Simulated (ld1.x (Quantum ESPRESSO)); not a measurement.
**Ytterbium: generating and testing a TM potential**

Do these settings give a usable potential? It is generated, then checked for transferability, scattering, ghosts and hardness.

Method: ld1.x (Quantum ESPRESSO) 7.5, PBE, scalar-relativistic.

### Step 1. The design

The settings as typed:

```json
{
 "element": "ytterbium (Yb, Z = 70)",
 "type": "norm-conserving Troullier–Martins (Kleinman–Bylander form)",
 "frozen core": "[Xe]",
 "valence charge": "16",
 "reference configuration": "4f14 5d0 6s1.75 6p0.25",
 "partial waves": "6s (bound): rc 3.15 bohr; 6p (bound): rc 4.20 bohr; 5d (bound, empty): rc 2.05 bohr; 4f (bound): rc 1.25 bohr",
 "local potential": "the f channel",
 "core correction": "not asked for"
}
```

The nodes and maxima of the atom's own shells, from an earlier all-electron run, set the scale for the radii.

All-electron outer shells of the reference configuration (PBE, scalar-relativistic, ld1.x):

| shell | level (eV) | outermost node (bohr) | outermost maximum (bohr) |
| --- | --- | --- | --- |
| 5s | -55.35 | 0.58 | 1.07 |
| 5p | -27.85 | 0.62 | 1.24 |
| 6s | -4.16 | 1.46 | 3.24 |
| 4f | -3.43 | – | 0.49 |
| 6p | -1.30 | 1.81 | 4.60 |
| 5d | -0.95 | 0.70 | 2.09 |

### Step 2. The generation run

The input, Yb.in:

```
 &input
   title='Yb', zed=70., rel=1, dft='PBE', iswitch=3,
   config='[Xe] 4f14 5d0 6s1.75 6p0.25',
   nld=4, rlderiv=4.55, eminld=-2.0, emaxld=5.0, deld=0.02
 /
 &inputp
   pseudotype=2, tm=.true., lloc=3,
   nlcc=.false.,
   file_pseudopw='Yb.UPF', file_wfcaegen='ae.wfc', file_wfcncgen='nc.wfc', file_beta='beta', file_chi='chi'
 /
4
6S  1  0   1.75   0.00  3.15  3.15  0.0
6P  2  1   0.25   0.00  4.20  4.20  0.0
5D  3  2   0.00   0.00  2.05  2.05  0.0
4F  4  3  14.00   0.00  1.25  1.25  0.0
 &test
   configts(1)='4f14 5d0 6s1.75 6p0.25'
 /
```

Launch:

```console
$ ld1.x < Yb.in > Yb.out
```

Output in Yb.out (without the banner and most projector matrices):

```text
     Program LD1 v.7.5
     --------------------------- All-electron run ----------------------------

     Yb
     scalar relativistic calculation

     atomic number is 70.00
     dft =PBE   lsd =0 sic =0 latt =0  beta=0.20 tr2=1.0E-14
     Exchange-correlation= PBE
                           (   1   4   3   4   0   0   0)
     mesh =1269 r(mesh) =  99.63413 a.u. xmin = -7.00 dx = 0.01250
     1 Ry =  13.60569312 eV, c = 137.03599908

     n l     nl                  e(Ry)          e(Ha)          e(eV)
     1 0     1S 1( 2.00)     -4501.5150     -2250.7575    -61246.2319
     2 0     2S 1( 2.00)      -762.6859      -381.3429    -10376.8697
     2 1     2P 1( 6.00)      -672.1192      -336.0596     -9144.6481
     3 0     3S 1( 2.00)      -171.9312       -85.9656     -2339.2435
     3 1     3P 1( 6.00)      -144.6355       -72.3178     -1967.8669
     4 0     4S 1( 2.00)       -33.8482       -16.9241      -460.5288
     4 1     4P 1( 6.00)       -24.8911       -12.4455      -338.6602
     3 2     3D 1(10.00)      -111.4292       -55.7146     -1516.0709
     5 0     5S 1( 2.00)        -4.0683        -2.0342       -55.3524
     5 1     5P 1( 6.00)        -2.0468        -1.0234       -27.8479
     4 2     4D 1(10.00)       -13.1079        -6.5540      -178.3424
     4 3     4F 1(14.00)        -0.2518        -0.1259        -3.4261
     5 2     5D 1( 0.00)        -0.0697        -0.0348        -0.9481
     6 0     6S 1( 1.75)        -0.3060        -0.1530        -4.1636
     6 1     6P 1( 0.25)        -0.0954        -0.0477        -1.2979

     final scf error:  7.3E-16 reached in  39 iterations

     Etot =  -28119.566015 Ry,  -14059.783007 Ha, -382586.185950 eV

     Ekin =   30648.206071 Ry,   15324.103035 Ha,  416990.086568 eV
     Encl =  -69222.409726 Ry,  -34611.204863 Ha, -941818.863964 eV
     Eh   =   11040.172593 Ry,    5520.086297 Ha,  150209.200330 eV
     Exc  =    -585.534953 Ry,    -292.767477 Ha,   -7966.608884 eV

     normalization and overlap integrals

     s(1S/1S) =  1.000000  <r> =   0.0197  <r2> =    0.0005  r(max) =   0.0123
     s(2S/2S) =  1.000000  <r> =   0.0833  <r2> =    0.0082  r(max) =   0.0708
     s(2P/2P) =  1.000000  <r> =   0.0741  <r2> =    0.0067  r(max) =   0.0572
     s(3S/3S) =  1.000000  <r> =   0.2167  <r2> =    0.0537  r(max) =   0.1997
     s(3P/3P) =  1.000000  <r> =   0.2162  <r2> =    0.0542  r(max) =   0.1972
     s(4S/4S) =  1.000000  <r> =   0.4879  <r2> =    0.2688  r(max) =   0.4557
     s(4P/4P) =  1.000000  <r> =   0.5182  <r2> =    0.3057  r(max) =   0.4790
     s(3D/3D) =  1.000000  <r> =   0.1961  <r2> =    0.0451  r(max) =   0.1595
     s(5S/5S) =  1.000000  <r> =   1.2082  <r2> =    1.6465  r(max) =   1.0661
     s(5P/5P) =  1.000000  <r> =   1.4501  <r2> =    2.4042  r(max) =   1.2386
     s(4D/4D) =  1.000000  <r> =   0.5601  <r2> =    0.3644  r(max) =   0.4912
     s(4F/4F) =  1.000001  <r> =   0.7904  <r2> =    0.8824  r(max) =   0.4851
     s(5D/5D) =  1.000000  <r> =   3.7509  <r2> =   18.8070  r(max) =   2.0939
     s(6S/6S) =  1.000000  <r> =   3.8967  <r2> =   17.3692  r(max) =   3.2430
     s(6P/6P) =  1.000000  <r> =   5.8072  <r2> =   39.2791  r(max) =   4.6021

     ------------------------ End of All-electron run ------------------------

     --------------------- Generating NC pseudopotential ---------------------

      Generating local pot.: lloc=3, matching radius rcloc =   1.2500

      Wfc   6S  rcut= 3.163  Using Troullier-Martins method

      Wfc   6P  rcut= 4.164  Using Troullier-Martins method

      Wfc   5D  rcut= 2.068  Using Troullier-Martins method

     ------------------- End of pseudopotential generation -------------------

     [... the all-electron block is printed once more ...]


     Computing logarithmic derivative in   4.57348
     Computing logarithmic derivative in   4.57348
     Computing the partial wave expansion
     R is outside the sphere for l=    0 j= 0.00
     R is outside the sphere for l=    1 j= 0.00
     R is outside the sphere for l=    2 j= 0.00
       no projector for channel:   3

     ---------------------- Testing the pseudopotential ----------------------

     Yb
     scalar relativistic calculation

     atomic number is 70.00   valence charge is 16.00
     dft =PBE   lsd =0 sic =0 latt =0  beta=0.20 tr2=1.0E-14
     mesh =1269 r(mesh) =  99.63413 xmin = -7.00 dx = 0.01250

     n l     nl             e AE (Ry)        e PS (Ry)    De AE-PS (Ry)
     4 3     4F   1(14.00)       -0.25182       -0.25181       -0.00000
     3 2     5D   1( 0.00)       -0.06969       -0.06968       -0.00000
     1 0     6S   1( 1.75)       -0.30602       -0.30602        0.00000
     2 1     6P   1( 0.25)       -0.09539       -0.09539       -0.00000

     eps = 6.7E-15  iter = 65

     Etot =  -28119.566015 Ry,  -14059.783007 Ha, -382586.185950 eV
     Etotps =  -231.475021 Ry,    -115.737511 Ha,   -3149.378104 eV

     Ekin =     492.871559 Ry,     246.435780 Ha,    6705.859181 eV
     Encl =    -930.856267 Ry,    -465.428133 Ha,  -12664.944704 eV
     Ehrt =     236.436011 Ry,     118.218006 Ha,    3216.875811 eV
     Ecxc =     -30.459315 Ry,     -15.229658 Ha,    -414.420096 eV
     Epseu=       0.532990 Ry,       0.266495 Ha,       7.251704 eV

     ---------------------- End of pseudopotential test ----------------------
```

Run time: 5.9 s. Hardware: 1 thread of Neoverse-V1, shared host. This counts the later configuration tests of the new file too.

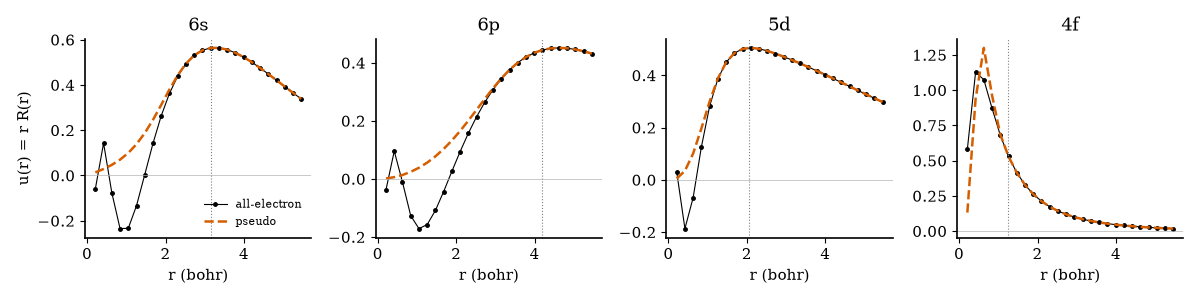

Bound waves of the atom and their pseudo partners (6s, 6p, 5d, 4f), with the matching radii dotted. The curves join 26 sampled radii, too few to resolve the innermost nodes.

### Step 3. Testing the new file in other configurations

The input, Yb.test.in:

```
 &input
   title='Yb', zed=70., rel=1, dft='PBE', iswitch=2,
   config='[Xe] 4f14 5d0 6s1.75 6p0.25'
 /
 &test
   file_pseudo='Yb.UPF', nconf=8,
   configts(1)='4f14 5d0 6s1.75 6p0.25',
   configts(2)='4f14 5d0 6s2 6p0',
   configts(3)='4f14 5d0 6s1 6p0',
   configts(4)='4f14 5d0 6s0 6p0',
   configts(5)='4f14 5d0 6s1.5 6p0',
   configts(6)='4f14 5d1 6s0 6p0',
   configts(7)='4f14 5d1 6s1 6p0',
   configts(8)='4f12 5d0 6s0 6p0'
 /
```

Launch:

```console
$ ld1.x < Yb.test.in > Yb.test.out
```

Yb.test.out, the pseudopotential blocks, each with the warnings that came before it:

```text
     ---------------------- Testing the pseudopotential ----------------------

     Yb
     scalar relativistic calculation

     atomic number is 70.00   valence charge is 16.00
     dft =PBE   lsd =0 sic =0 latt =0  beta=0.20 tr2=1.0E-14
     mesh =1269 r(mesh) =  99.63413 xmin = -7.00 dx = 0.01250

     n l     nl             e AE (Ry)        e PS (Ry)    De AE-PS (Ry)
     4 3     4F   1(14.00)       -0.25182       -0.25181       -0.00000
     3 2     5D   1( 0.00)       -0.06969       -0.06968       -0.00000
     1 0     6S   1( 1.75)       -0.30602       -0.30602        0.00000
     2 1     6P   1( 0.25)       -0.09539       -0.09539       -0.00000

     eps = 6.8E-15  iter = 66

     Etot =  -28119.566015 Ry,  -14059.783007 Ha, -382586.185950 eV
     Etotps =  -231.475021 Ry,    -115.737511 Ha,   -3149.378104 eV

     Ekin =     492.871559 Ry,     246.435780 Ha,    6705.859181 eV
     Encl =    -930.856266 Ry,    -465.428133 Ha,  -12664.944703 eV
     Ehrt =     236.436011 Ry,     118.218006 Ha,    3216.875811 eV
     Ecxc =     -30.459315 Ry,     -15.229658 Ha,    -414.420096 eV
     Epseu=       0.532990 Ry,       0.266495 Ha,       7.251704 eV

     ---------------------- End of pseudopotential test ----------------------

     ---------------------- Testing the pseudopotential ----------------------

     Yb
     [...]
     n l     nl             e AE (Ry)        e PS (Ry)    De AE-PS (Ry)
     4 3     4F   1(14.00)       -0.22136       -0.22078       -0.00058
     3 2     5D   1( 0.00)       -0.04894       -0.04903        0.00009
     1 0     6S   1( 2.00)       -0.28800       -0.28830        0.00031
     2 1     6P   1( 0.00)       -0.08127       -0.08119       -0.00008

     eps = 3.8E-15  iter = 58

     Etot =  -28119.618122 Ry,  -14059.809061 Ha, -382586.894904 eV
     Etotps =  -231.527209 Ry,    -115.763604 Ha,   -3150.088155 eV
     dEtot_ae =      -0.052107 Ry
     dEtot_ps =      -0.052188 Ry,   Delta E=       0.000081 Ry

     [...]
     ---------------------- End of pseudopotential test ----------------------

     Warning: n=1, l=0 expected 0 nodes, found 2
     Warning: n=3, l=2 expected 0 nodes, found 1
     ---------------------- Testing the pseudopotential ----------------------

     Yb
     [...]
     n l     nl             e AE (Ry)        e PS (Ry)    De AE-PS (Ry)
     4 3     4F   1(14.00)       -0.71593       -0.71136       -0.00457
     3 2     5D   1( 0.00)       -0.47471       -0.48438        0.00967  !
     1 0     6S   1( 1.00)       -0.68165       -0.67648       -0.00517  !
     2 1     6P   1( 0.00)       -0.40642       -0.40373       -0.00269

     eps = 8.7E-15  iter = 84

     Etot =  -28119.138079 Ry,  -14059.569039 Ha, -382580.363581 eV
     Etotps =  -231.048208 Ry,    -115.524104 Ha,   -3143.571008 eV
     dEtot_ae =       0.427936 Ry
     dEtot_ps =       0.426814 Ry,   Delta E=       0.001123 Ry

     [...]
     ---------------------- End of pseudopotential test ----------------------

     BEWARE! Errors in PS-KS equations
     Warning: n=2, l=1 expected 0 nodes, found 6
     Warning: n=4, l=3 expected 0 nodes, found 1
     ---------------------- Testing the pseudopotential ----------------------

     Yb
     [...]
     n l     nl             e AE (Ry)        e PS (Ry)    De AE-PS (Ry)
     4 3     4F   1(14.00)       -1.29606       -0.57973       -0.71634  !
     3 2     5D   1( 0.00)       -0.98342       -0.98342        0.00000
     1 0     6S   1( 0.00)       -1.12126       -1.12126        0.00000
     2 1     6P   1( 0.00)       -0.76823       -0.76823        0.00000

     eps = 1.5E-21  iter =  6

     Etot =  -28118.238053 Ry,  -14059.119027 Ha, -382568.118113 eV
     Etotps =    -8.116163 Ry,      -4.058081 Ha,    -110.426020 eV
     dEtot_ae =       1.327962 Ry
     dEtot_ps =     223.358858 Ry,   Delta E=    -222.030897 Ry

     [...]
     ---------------------- End of pseudopotential test ----------------------

     ---------------------- Testing the pseudopotential ----------------------

     Yb
     [...]
     n l     nl             e AE (Ry)        e PS (Ry)    De AE-PS (Ry)
     4 3     4F   1(14.00)       -0.45670       -0.45446       -0.00224
     3 2     5D   1( 0.00)       -0.24924       -0.24850       -0.00074
     1 0     6S   1( 1.50)       -0.47802       -0.47731       -0.00070
     2 1     6P   1( 0.00)       -0.23627       -0.23605       -0.00021

     eps = 6.4E-15  iter = 91

     Etot =  -28119.427341 Ry,  -14059.713670 Ha, -382584.299194 eV
     Etotps =  -231.336361 Ry,    -115.668181 Ha,   -3147.491537 eV
     dEtot_ae =       0.138674 Ry
     dEtot_ps =       0.138660 Ry,   Delta E=       0.000014 Ry

     [...]
     ---------------------- End of pseudopotential test ----------------------

     Warning: convergence not achieved
     ---------------------- Testing the pseudopotential ----------------------

     Yb
     [...]
     n l     nl             e AE (Ry)        e PS (Ry)    De AE-PS (Ry)
     4 3     4F   1(14.00)       -0.61339       -0.00000       -0.61339  !
     3 2     5D   1( 1.00)       -0.41262       -0.41262        0.00000
     1 0     6S   1( 0.00)       -0.63741       -0.63741        0.00000
     2 1     6P   1( 0.00)       -0.37818       -0.37818        0.00000

     eps = 9.3E-02  iter =201

     Etot =  -28118.921872 Ry,  -14059.460936 Ha, -382577.421942 eV
     Etotps =   -63.415664 Ry,     -31.707832 Ha,    -862.814062 eV
     dEtot_ae =       0.644143 Ry
     dEtot_ps =     168.059357 Ry,   Delta E=    -167.415215 Ry

     [...]
     ---------------------- End of pseudopotential test ----------------------

     Warning: convergence not achieved
     ---------------------- Testing the pseudopotential ----------------------

     Yb
     [...]
     n l     nl             e AE (Ry)        e PS (Ry)    De AE-PS (Ry)
     4 3     4F   1(14.00)       -0.20551       -0.00000       -0.20551  !
     3 2     5D   1( 1.00)       -0.05280       -0.00089       -0.05191  !
     1 0     6S   1( 1.00)       -0.29286       -0.82769        0.53483  !
     2 1     6P   1( 0.00)       -0.09301       -0.09301        0.00000

     eps = 9.4E-02  iter =201

     Etot =  -28119.378628 Ry,  -14059.689314 Ha, -382583.636425 eV
     Etotps =   -63.833974 Ry,     -31.916987 Ha,    -868.505466 eV
     dEtot_ae =       0.187387 Ry
     dEtot_ps =     167.641047 Ry,   Delta E=    -167.453660 Ry

     [...]
     ---------------------- End of pseudopotential test ----------------------

     ---------------------- Testing the pseudopotential ----------------------

     Yb
     [...]
     n l     nl             e AE (Ry)        e PS (Ry)    De AE-PS (Ry)
     4 3     4F   1(12.00)       -4.20091       -4.60615        0.40524  !
     3 2     5D   1( 0.00)       -2.82914       -2.82914        0.00000
     1 0     6S   1( 0.00)       -2.52617       -2.52617        0.00000
     2 1     6P   1( 0.00)       -1.97182       -1.97182        0.00000

     eps = 3.2E-16  iter = 15

     Etot =  -28112.872967 Ry,  -14056.436484 Ha, -382495.122397 eV
     Etotps =  -224.466990 Ry,    -112.233495 Ha,   -3054.028977 eV
     dEtot_ae =       6.693048 Ry
     dEtot_ps =       7.008032 Ry,   Delta E=      -0.314984 Ry

     [...]
     ---------------------- End of pseudopotential test ----------------------
```

3 tests gave no usable energy difference (4f14 5d0 6s0 6p0; 4f14 5d1 6s0 6p0; 4f14 5d1 6s1 6p0).

Excitation and ionisation energies from 4f14 5d0 6s1.75 6p0.25, with the error of the potential. A star marks tests that logged a warning.

| valence configuration | charge | ΔE all-electron (eV) | error AE − PS (meV) |
| --- | --- | --- | --- |
| 4f14 5d0 6s2 6p0 | 0 | -0.709 | +1.1 |
| 4f14 5d0 6s1 6p0 * | +1 | 5.822 | +15 |
| 4f14 5d0 6s1.5 6p0 | +0.5 | 1.887 | +0.2 |
| 4f12 5d0 6s0 6p0 | +4 | 91.064 | -4286 |

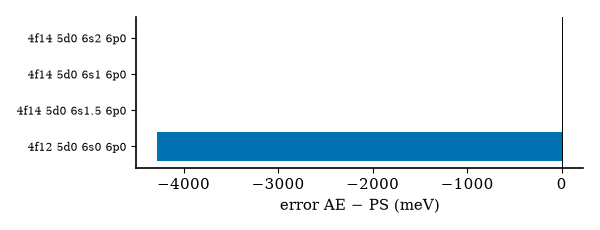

Error of the potential in each test configuration.

### Step 4. Logarithmic derivatives

Taken from the files of the generation run. The phase is arctan(r·u′/u) with u = r·R, unwrapped, with energies in Ry. A pole is an energy at which the radial function vanishes at the test radius. The pseudo phase is shifted by a multiple of π to meet the all-electron one at the reference energy. Levels narrower than the energy grid can be missing from the poles. The last column is the largest difference on the grid between −1 and +1 Ry.

| channel | radius (bohr) | reference (Ry) | poles AE | poles PS | window around the reference with phases within 0.05 rad (Ry) | largest difference near zero (rad) |
| --- | --- | --- | --- | --- | --- | --- |
| s | 4.57 | -0.31 | 0.05, 2.58 | 0.04, 1.61, 3.62 | below 0.6 | 0.429 |
| p | 4.57 | -0.10 | 0.63, 3.39 | 0.59, 2.38 | below 1.0 | 0.038 |
| d | 4.57 | -0.07 | 0.09, 1.81, 4.86 | -0.53, 0.09, 1.83, 4.91 | -0.5 to 2.9 | 3.141 |
| f | 4.57 | -0.25 | -0.25, 1.49, 3.76 | -0.25, 1.50, 3.87 | below 2.2 | 0.010 |

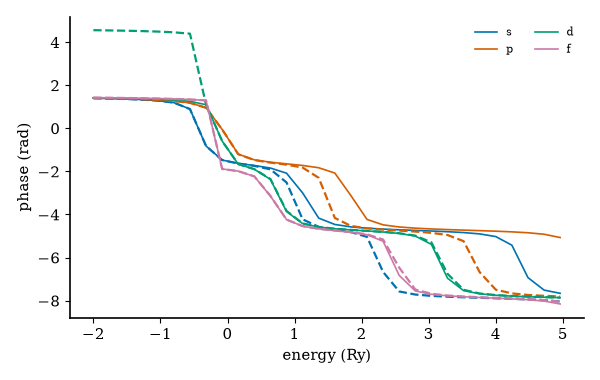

All-electron (solid) and pseudo (dashed) phases against energy.

### Step 5. Cutoff and ghost test in a Bessel basis

This step uses the generator's waves and projectors in a separate script. Basis: spherical Bessel functions vanishing at 20 bohr, q² up to the cutoff; potential fixed at the reference.

All-electron valence levels (Ry): 6s -0.3060, 6p -0.0954, 5d -0.0697, 4f -0.2518. The lowest levels of each channel (Ry) by cutoff; the last column sums, over occupied levels, occupation times the distance from the level at 400 Ry. A positive value at high cutoff is not a bound level.

```
cutoff (Ry)      s #1      s #2     s #3      p #1     p #2     p #3     d #1     d #2     f #1  Σ f·Δε (mRy)
          8  -18.8677   -0.3049  -0.0127   -2.1337  -0.0953   0.0349  -0.0306   0.0544   0.0843        4705.5
         15  -33.4257   -0.3060  -0.0127   -8.8580  -0.0953   0.0349  -0.0625   0.0459   0.0843        4703.5
         25  -46.5880   -0.3060  -0.0137  -18.3476  -0.0953   0.0348  -0.0695   0.0446   0.0843        4703.4
         40  -57.4031   -2.9448  -0.3060  -29.5343  -0.0953   0.0348  -0.0697   0.0446   0.0843        4703.4
         55  -61.9764   -6.9611  -0.3060  -37.0028  -0.0953   0.0346  -0.0697   0.0446   0.0843        4703.4
         90  -65.2014  -14.5687  -0.3060  -44.1127  -1.0943  -0.0953  -0.0697   0.0446   0.0843        4703.4
        120  -65.5756  -17.5942  -0.3060  -45.6770  -2.6058  -0.0953  -0.0697   0.0446   0.0843        4703.2
        180  -65.6089  -19.0091  -0.3060  -45.9854  -3.6878  -0.0953  -0.3344  -0.0697  -0.1544        1361.5
        260  -65.6153  -19.0515  -0.3060  -45.9892  -3.7803  -0.0953  -0.5224  -0.0697  -0.2509          10.6
        300  -65.6166  -19.0536  -0.3060  -45.9907  -3.7805  -0.0953  -0.5229  -0.0697  -0.2513           5.2
        400  -65.6170  -19.0566  -0.3060  -45.9919  -3.7821  -0.0953  -0.5245  -0.0697  -0.2517           0.0
```

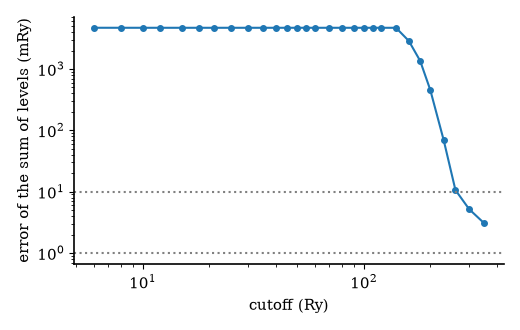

Occupation-weighted error of the valence levels against the cutoff; the dotted lines mark 10 and 1 mRy.

The sum stays within 10 mRy from 300 Ry and within 1 mRy only somewhere over 300 Ry. The sum leaves out empty levels, which can need more. Ghost test: ghost states, bound below the all-electron valence or empty levels of the same l: s at -892.8 eV, p at -625.8 eV, s at -259.3 eV, p at -51.5 eV, d at -7.1 eV.

### Step 6. Results

| quantity | value |
| --- | --- |
| cutoffs for 10 and 1 mRy, occupied levels | 300 Ry and over 300 Ry |
| bound ghosts | s at -892.76 eV, p at -625.75 eV, s at -259.28 eV, p at -51.46 eV and 1 more |
| largest test error (AE − PS) | -4286 meV, for 4f12 5d0 6s0 6p0 (3 tests unsolved) |
| largest phase difference near zero energy, channels read | 3.141 rad |

In words: A bound ghost (s, p, d) makes it unfit for use: electrons can fall into a state that the atom doesn't have. By total energies transferability is poor: the largest error is 4286 meV on 91.1 eV, for 4f12 5d0 6s0 6p0. That test lies far up in energy; among those under 40 eV, nearer to bonding, the largest error is 15 meV. Of the tests 3 gave no usable energy difference, which is a warning in itself. It counts as very hard, with 300 Ry needed at the looser tolerance. The tighter tolerance needs over 300 Ry, and converged work needs a cutoff nearer that. The slowest occupied level is 4f: taken alone it needs 260 Ry to come within 1 mRy, against 10 Ry for 6s. Of the channels read, d scatters worst near zero energy, by up to 3.14 rad. A step near π is an extra or missing state, not a misfit of shape. The pseudo curves have poles with no partner nearby in the atom's: s at 1.61 Ry, d at -0.53 Ry. At positive energy that is a spurious or a displaced resonance. These are tests on the free atom; a crystal test is still owed.
